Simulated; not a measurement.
# Layer-resolved density of states of 1T-TiSSe monolayer

The density of states of 1T-TiSSe monolayer, projected onto the atoms of each layer (PBE-D3(BJ), 18 × 18 k-points in the plane). Symbols along the top name the layers, the dashed line is the Fermi level. The brightest or darkest 1 % of values share one colour.

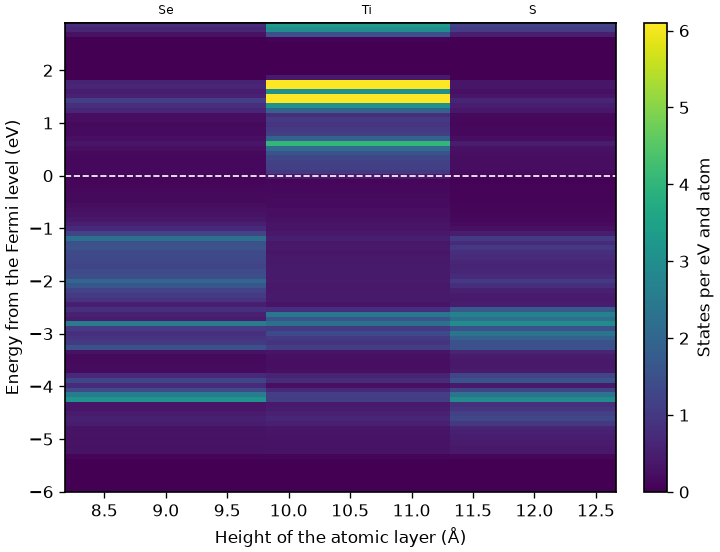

Within 1 eV of the Fermi level the Ti layer at 10.6 Å has the most states, 0.89 per eV and atom, and the S layer at 12.0 Å the fewest, 0.15. Only some of the empty bands were computed, so the map stops below the last of them and may lack states near its top. Whether such a sheet can be made isn't tested here.

Run time: 11 s on 2 threads of Arm Neoverse V2, shared host (SCF, bands and DOS, PBE-D3(BJ), TiSeS, 3 atoms, k-mesh 18×18×1, cutoff 420 eV).
